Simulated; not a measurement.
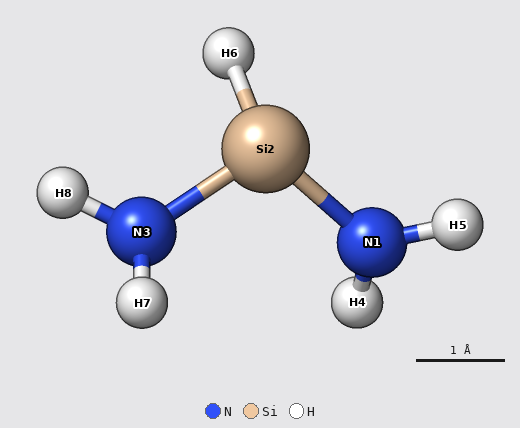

**Figure 1.** The input geometry (ball-and-stick view, seen at a tilt; atoms are numbered from 1 in the order of the input).

## SiN$_{2}$H$_{5}$: geometry relaxation

SiN$_{2}$H$_{5}$, multiplicity 2, computed with B3LYP/def2-SVP, UKS.

The geometry comes from this level: PBE0-D4/def2-TZVP. Figures and captions count atoms from 1; the log counts them from 0 in places.

Input
```yaml
crystal:
  periodic: [false, false, false]
  atoms:
    - {symbol: "N", position_ang: [-1.027000, 0.622100, -0.768300]}
    - {symbol: Si, position_ang: [0.527700, 0.579900, -0.050700]}
    - {symbol: "N", position_ang: [0.789500, -1.052600, 0.425100]}
    - {symbol: H, position_ang: [-1.817900, 0.144500, -0.364600]}
    - {symbol: H, position_ang: [-1.296600, 1.349400, -1.406800]}
    - {symbol: H, position_ang: [0.716400, 1.354100, 1.225100]}
    - {symbol: H, position_ang: [0.730800, -1.794000, -0.255200]}
    - {symbol: H, position_ang: [1.468900, -1.260500, 1.139500]}
basis:
  gaussian: {orbitals: def2-SVP}
magnetization: {spin_polarized: true, initial_magnetization: 1}
hamiltonian: {xc: {name: B3LYP}}
relax: {}
```

Run as:
```bash
dft run job.yaml --threads 1 --pin off --max-ram 3480MiB --events-out events.jsonl --progress --plain --runs-dir runs
```

The program's output
```
The last accepted step is kept in runs//last_step.txt (removed where the run ends without a failure and the disk answers)
Functional definition: B3LYP
  name "B3LYP"
  parameter a0 = 0.2
  parameter ax = 0.72
  parameter ac = 0.81
  exchange = (1 - a0 - ax)*slater_x + ax*b88_x + a0*exact_x
  correlation = (1 - ac)*vwn_rpa_c + ac*lyp_c
766 factors; integrals over basis functions are off by at most 2.7e-4 eV
mean field evaluation 1: about -10923.7250 eV, gradient 5.3e1 eV
mean field evaluation 2: about -10902.6549 eV, gradient 8.1e1 eV
mean field evaluation 4: about -10934.6346 eV, gradient 5.2e0 eV
mean field evaluation 8: about -10934.7560 eV, gradient 4.1e-2 eV
mean field evaluation 16: about -10934.7560 eV, gradient 4.4e-5 eV
mean field -10934.75598829 eV, -401.8448707260 hartree, gradient 4.4e-5 eV, S^2 0.751758; 0 other end points of the search recorded, 0 dependent functions left out
the calculation of the forces begins
reference -10934.75622571 eV, -401.8448794509 hartree; 17, 16 occupied and 54, 55 virtual orbitals, 766 factors
relax step   1: F+E_penalty+E_count = -10934.75598829 eV  Δ(F+E_penalty+E_count) = +0.000e0 eV  max|allowed force component| = 4.409e-1 eV/Å  Δτ_max = 0.0000 Å  (26 SCF iters, accepted)
these checks for a lower state are left out or cut short: starts, cluster_reference, orbital_swaps, neighbouring_geometries, increment
766 factors; integrals over basis functions are off by at most 2.8e-4 eV
mean field -10934.77227700 eV, -401.8454693249 hartree, gradient 2.0e-5 eV, S^2 0.751805; 0 other end points of the search recorded, 0 dependent functions left out
the calculation of the forces begins
reference -10934.77251534 eV, -401.8454780838 hartree; 17, 16 occupied and 54, 55 virtual orbitals, 766 factors
relax step   2: F+E_penalty+E_count = -10934.77227700 eV  Δ(F+E_penalty+E_count) = -1.629e-2 eV  max|allowed force component| = 2.513e-1 eV/Å  Δτ_max = 0.0188 Å  (28 SCF iters, accepted)
these checks for a lower state are left out or cut short: starts, cluster_reference, orbital_swaps, neighbouring_geometries, increment
766 factors; integrals over basis functions are off by at most 2.8e-4 eV
mean field -10934.77566597 eV, -401.8455938674 hartree, gradient 2.0e-5 eV, S^2 0.751858; 0 other end points of the search recorded, 0 dependent functions left out
the calculation of the forces begins
reference -10934.77590496 eV, -401.8456026501 hartree; 17, 16 occupied and 54, 55 virtual orbitals, 766 factors
relax step   3: F+E_penalty+E_count = -10934.77566597 eV  Δ(F+E_penalty+E_count) = -3.389e-3 eV  max|allowed force component| = 2.984e-2 eV/Å  Δτ_max = 0.0125 Å  (28 SCF iters, accepted)
these checks for a lower state are left out or cut short: starts, cluster_reference, orbital_swaps, neighbouring_geometries, increment
766 factors; integrals over basis functions are off by at most 2.8e-4 eV
mean field evaluation 32: about -10934.7758 eV, gradient 1.1e-5 eV
mean field -10934.77579741 eV, -401.8455986974 hartree, gradient 1.1e-5 eV, S^2 0.751853; 0 other end points of the search recorded, 0 dependent functions left out
the calculation of the forces begins
reference -10934.77603645 eV, -401.8456074820 hartree; 17, 16 occupied and 54, 55 virtual orbitals, 766 factors
relax step   4: F+E_penalty+E_count = -10934.77579741 eV  Δ(F+E_penalty+E_count) = -1.314e-4 eV  max|allowed force component| = 1.658e-2 eV/Å  Δτ_max = 0.0042 Å  (25 SCF iters, accepted)
these checks for a lower state are left out or cut short: starts, cluster_reference, orbital_swaps, neighbouring_geometries, increment
766 factors; integrals over basis functions are off by at most 2.8e-4 eV
mean field -10934.77587679 eV, -401.8456016147 hartree, gradient 1.2e-5 eV, S^2 0.751853; 0 other end points of the search recorded, 0 dependent functions left out
the calculation of the forces begins
reference -10934.77611586 eV, -401.8456104005 hartree; 17, 16 occupied and 54, 55 virtual orbitals, 766 factors
relax step   5: F+E_penalty+E_count = -10934.77587679 eV  Δ(F+E_penalty+E_count) = -7.938e-5 eV  max|allowed force component| = 1.442e-2 eV/Å  Δτ_max = 0.0045 Å  (25 SCF iters, accepted)
these checks for a lower state are left out or cut short: starts, cluster_reference, orbital_swaps, neighbouring_geometries, increment
766 factors; integrals over basis functions are off by at most 2.8e-4 eV
mean field -10934.77590644 eV, -401.8456027042 hartree, gradient 1.9e-5 eV, S^2 0.751851; 0 other end points of the search recorded, 0 dependent functions left out
the calculation of the forces begins
reference -10934.77614551 eV, -401.8456114899 hartree; 17, 16 occupied and 54, 55 virtual orbitals, 766 factors
relax step   6: F+E_penalty+E_count = -10934.77590644 eV  Δ(F+E_penalty+E_count) = -2.965e-5 eV  max|allowed force component| = 5.501e-3 eV/Å  Δτ_max = 0.0041 Å  (24 SCF iters, accepted)
```

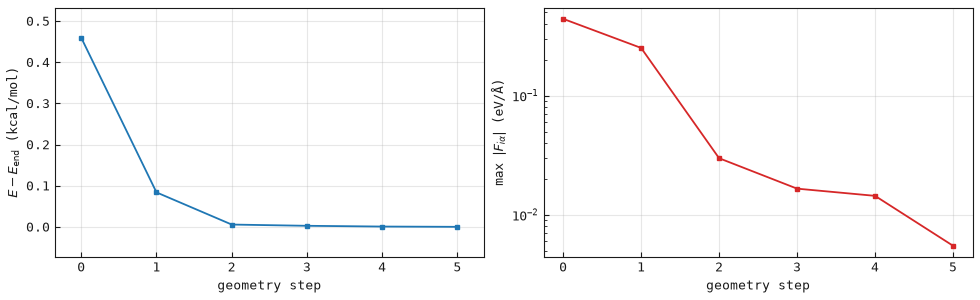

**Figure 2.** Progress of the relaxation, step by step (the first geometry is step 0 here and step 1 in the log).

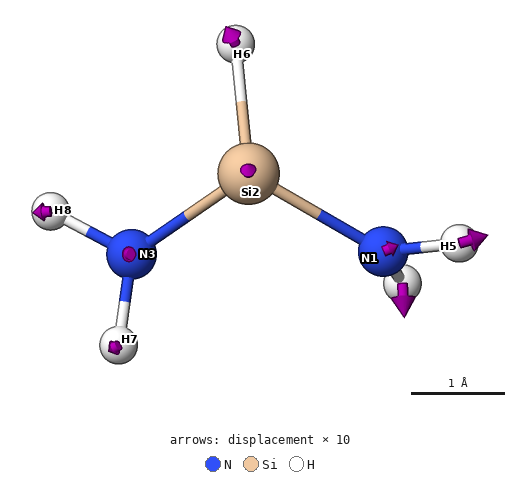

**Figure 3.** The starting structure with the displacements as pink arrows, magnified 10 times (ball-and-stick view, seen on its broad side). The two geometries are laid on each other by the best rigid fit. The largest move after the best rigid fit is that of H4, 0.038 Å. Largest moves by element: H 0.038 Å, N 0.018 Å, Si 0.016 Å. Distances before and after: Si2–N3 1.720 → 1.742 Å, N1–Si2 1.713 → 1.732 Å, Si2–H6 1.504 → 1.514 Å, N1–H4 1.008 → 1.017 Å. The energy falls by 0.46 kcal/mol in 5 geometry steps. The largest force component goes from 0.44 to 0.0055 eV/Å. (Atoms are counted from 1 in the order of the input.)

```
766 factors; integrals over basis functions are off by at most 2.8e-4 eV
mean field -10934.77590644 eV, -401.8456027042 hartree, gradient 1.9e-5 eV, S^2 0.751851; 1 other end points of the search recorded, 0 dependent functions left out
the calculation of the forces begins
reference -10934.77614551 eV, -401.8456114899 hartree; 17, 16 occupied and 54, 55 virtual orbitals, 766 factors
Total energy: -10934.77614551 eV, -401.8456114899 hartree
Atom 0 at    -1.037240     0.637278    -0.770103 Å, force     0.003550     0.004920     0.000514 eV/Å
Atom 1 at     0.538649     0.591586    -0.053218 Å, force    -0.002776    -0.005501    -0.003062 eV/Å
Atom 2 at     0.787175    -1.061310     0.437337 Å, force     0.001753    -0.001225     0.000708 eV/Å
Atom 3 at    -1.826798     0.119386    -0.392296 Å, force     0.000317    -0.002132     0.001195 eV/Å
Atom 4 at    -1.321574     1.371669    -1.407684 Å, force    -0.000144    -0.001198     0.000010 eV/Å
Atom 5 at     0.738156     1.367650     1.230811 Å, force    -0.000175     0.000581     0.001550 eV/Å
Atom 6 at     0.733086    -1.808344    -0.250093 Å, force    -0.001426     0.001711    -0.001568 eV/Å
Atom 7 at     1.480345    -1.275015     1.149347 Å, force    -0.001098     0.002843     0.000653 eV/Å
Dipole moment:    -0.092345    -0.204665    -0.074502 e Å
```

Trajectory as extended XYZ (Å, eV, eV/Å), 6 frames, from step=1 to step=6
```
8
Properties=species:S:1:pos:R:3:forces:R:3 step=1 energy=-10934.75599
N    -1.0270    0.6221   -0.7683   -0.0519  -0.0514  -0.1277
Si    0.5277    0.5799   -0.0507    0.3830   0.4409  -0.0627
N     0.7895   -1.0526    0.4251   -0.1286  -0.1225   0.1466
H    -1.8179    0.1445   -0.3646   -0.3427  -0.1985   0.1352
H    -1.2966    1.3494   -1.4068   -0.1395   0.2827  -0.2613
H     0.7164    1.3541    1.2251    0.0349   0.0723   0.1357
H     0.7308   -1.7940   -0.2552   -0.0163  -0.3012  -0.2400
H     1.4689   -1.2605    1.1395    0.2610  -0.1224   0.2741
8
Properties=species:S:1:pos:R:3:forces:R:3 step=2 energy=-10934.77228
N    -1.0337    0.6301   -0.7710   -0.1338  -0.0242  -0.0592
Si    0.5303    0.5852   -0.0504    0.2203   0.2513  -0.0243
N     0.7959   -1.0561    0.4289   -0.0369  -0.1500   0.0791
H    -1.8281    0.1351   -0.3773   -0.0809  -0.0351   0.0117
H    -1.3083    1.3621   -1.4127   -0.0406   0.0561  -0.0532
H     0.7268    1.3602    1.2318    0.0029   0.0143   0.0399
H     0.7288   -1.8052   -0.2518    0.0106  -0.0721  -0.0460
H     1.4802   -1.2685    1.1466    0.0584  -0.0403   0.0521
8
Properties=species:S:1:pos:R:3:forces:R:3 step=3 energy=-10934.77567
N    -1.0378    0.6355   -0.7716   -0.0209  -0.0079   0.0001
Si    0.5379    0.5917   -0.0547    0.0105   0.0298   0.0141
N     0.7964   -1.0586    0.4317   -0.0207  -0.0283   0.0076
H    -1.8304    0.1276   -0.3852    0.0157   0.0103  -0.0119
H    -1.3190    1.3686   -1.4123   -0.0034  -0.0063   0.0049
H     0.7332    1.3626    1.2338    0.0035   0.0033  -0.0092
H     0.7315   -1.8102   -0.2496    0.0110   0.0008   0.0024
H     1.4799   -1.2743    1.1520    0.0044  -0.0018  -0.0080
8
Properties=species:S:1:pos:R:3:forces:R:3 step=4 energy=-10934.77580
N    -1.0380    0.6358   -0.7711    0.0061   0.0013   0.0062
Si    0.5377    0.5923   -0.0529    0.0008  -0.0001  -0.0070
N     0.7938   -1.0600    0.4331   -0.0166   0.0000   0.0093
H    -1.8300    0.1257   -0.3874    0.0036   0.0003  -0.0030
H    -1.3198    1.3687   -1.4117   -0.0016  -0.0022   0.0028
H     0.7356    1.3659    1.2332   -0.0022  -0.0030  -0.0027
H     0.7327   -1.8097   -0.2504    0.0051   0.0031  -0.0024
H     1.4797   -1.2758    1.1512    0.0049   0.0005  -0.0031
8
Properties=species:S:1:pos:R:3:forces:R:3 step=5 energy=-10934.77588
N    -1.0376    0.6364   -0.7707    0.0144   0.0085   0.0018
Si    0.5385    0.5922   -0.0532   -0.0095  -0.0131  -0.0063
N     0.7900   -1.0607    0.4355   -0.0048   0.0039   0.0042
H    -1.8283    0.1224   -0.3900   -0.0011  -0.0047   0.0024
H    -1.3210    1.3702   -1.4094   -0.0006  -0.0011   0.0008
H     0.7371    1.3668    1.2318   -0.0005   0.0011   0.0013
H     0.7333   -1.8089   -0.2503    0.0000   0.0020  -0.0042
H     1.4797   -1.2756    1.1503    0.0021   0.0033   0.0000
8
Properties=species:S:1:pos:R:3:forces:R:3 step=6 energy=-10934.77591
N    -1.0372    0.6373   -0.7701    0.0036   0.0049   0.0005
Si    0.5386    0.5916   -0.0532   -0.0028  -0.0055  -0.0031
N     0.7872   -1.0613    0.4373    0.0018  -0.0012   0.0007
H    -1.8268    0.1194   -0.3923    0.0003  -0.0021   0.0012
H    -1.3216    1.3717   -1.4077   -0.0001  -0.0012   0.0000
H     0.7382    1.3677    1.2308   -0.0002   0.0006   0.0015
H     0.7331   -1.8083   -0.2501   -0.0014   0.0017  -0.0016
H     1.4803   -1.2750    1.1493   -0.0011   0.0028   0.0007
```

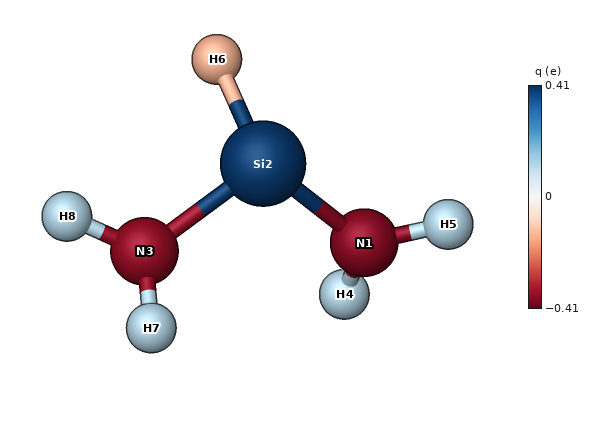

**Figure 4.** Mulliken charges, as the colour of each atom (ball-and-stick view, seen at a tilt; atoms are numbered from 1 in the order of the input). By element: N −0.37 to −0.36, Si +0.39 and H −0.14 to +0.12 e.

Summary

| quantity | value |
| --- | --- |
| outcome | converged |
| total energy | −401.845611 hartree |
| basis functions | 71 |
| largest force | 0.007 eV/Å |
| ⟨S²⟩ | 0.752 |
| SCF solution under orbital rotations | stable |
| dipole moment | 1.14 D |
| hardware | 1 thread of Arm Neoverse V1, 24 GiB of memory available, shared host |
| wall time | 21 s |
| peak memory | 0.16 GiB |
